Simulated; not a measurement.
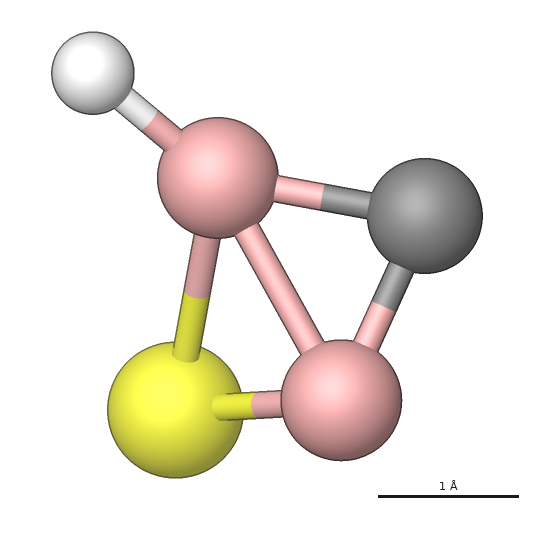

Figure made from data computed with an electronic-structure code.

Ball-and-stick drawing of a structure. Colours: boron pink, carbon grey, sulfur yellow, hydrogen white.

The species has charge +1 and is a spin singlet.

Give the formula.

CHB₂S⁺, 5 atoms: 1 carbon, 1 hydrogen, 2 boron and 1 sulfur.

Count the bonded pairs by element.

2 C–B, 2 B–S, 1 B–H, 1 B–B. Sticks follow a distance rule.

Time and hardware: the run behind this (5 atoms in its input) needed 11 s of wall time on 2 threads of Arm Neoverse V2. The host was shared, so the time is rough. The program was a development build.
